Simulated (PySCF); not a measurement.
**CH$_{12}$Si$_{4}$ (C(SiH3)4): density, localisation and related maps**

Input file:

```
{"job": {"kind": "uv", "xc": "PBE0", "basis": "def2-SVPD", "ip": false, "nstates": 10}, "charge": 0, "multiplicity": 1}
C     -0.002035    -0.002727     0.002148
Si     0.346736     1.175067     1.440455
Si     1.589215    -0.911641    -0.466115
Si    -1.321383    -1.254882     0.522643
Si    -0.622041     0.988632    -1.483980
H      0.813450     0.406974     2.635860
H      1.406105     2.158673     1.057204
H     -0.894623     1.924274     1.806958
H      1.337591    -1.841000    -1.609712
H      2.642343     0.070988    -0.868636
H      2.090020    -1.706542     0.697544
H     -0.846578    -2.044089     1.700889
H     -2.583760    -0.545040     0.896131
H     -1.610906    -2.198091    -0.601222
H     -1.891182     1.699735    -1.136965
H     -0.882197     0.078145    -2.641110
H      0.400714     2.000914    -1.891841
```

Run with:

```sh
OMP_NUM_THREADS=1 python probes_run.py task.json out
```

Geometry: PBE0-D3(BJ)/def2-SVP.

Computed with PySCF, PBE0/def2-SVPD, SCF density, gas phase.

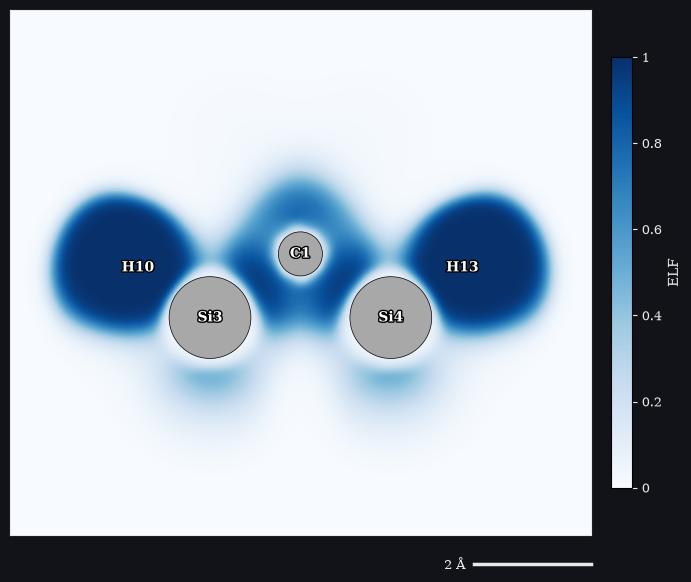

Figure 1. ELF on the plane of atoms Si3, C1 and Si4. Grey discs cover the atomic cores.

Question: What do the fields say about this system?

Answer: Atoms in the plane: C, Si and H.
C–Si (1.89 Å): the ELF peaks at about 0.95 between the atoms; localised, covalent bonding.
Si–H (1.50 Å): the ELF climbs to about 1 towards the hydrogen, as it does in any bond to H.

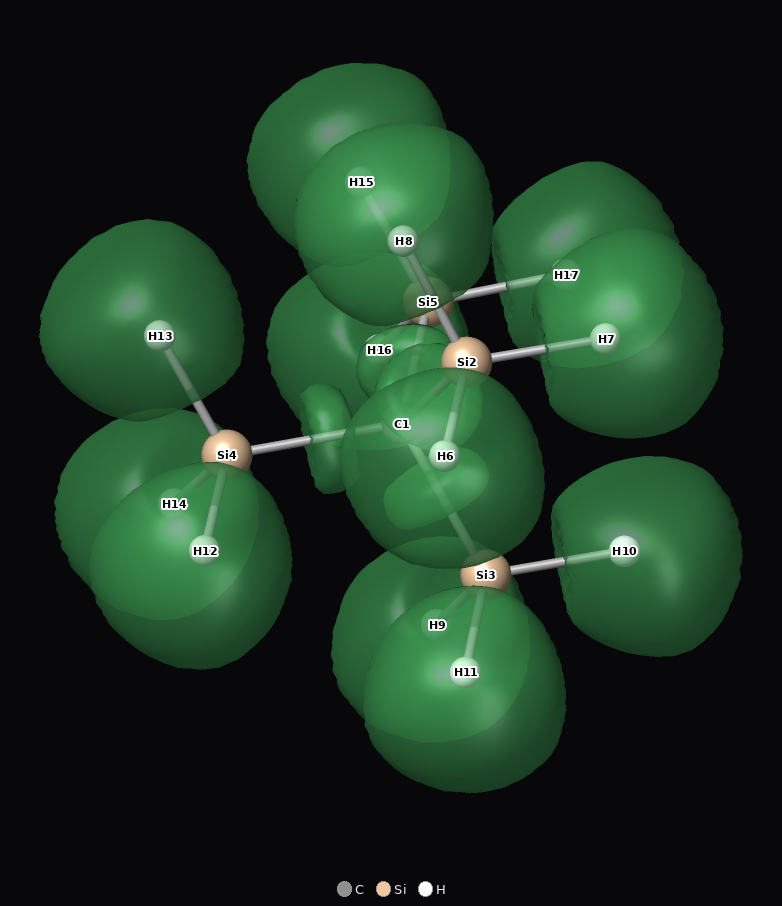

Figure 2. Isosurface of the electron localisation function at 0.8 (green), seen at a tilt. Only the valence region is drawn (cores and ρ < 0.01 e/Å³ removed).

Question: Identify the bonds, lone pairs and shells in this picture.

Answer: The surface consists of four regions between bonded C–Si atoms (shared pairs) and twelve regions around hydrogen nuclei.


 Si–H (1.49 Å): the ELF climbs to about 1 towards the hydrogen.

Cost: the TDDFT PBE0/def2-SVPD run behind this (17 atoms in its input) took 87 s of wall time on one thread of AMD EPYC, with a peak memory of 0.96 GiB. The host was shared, so the time is rough.
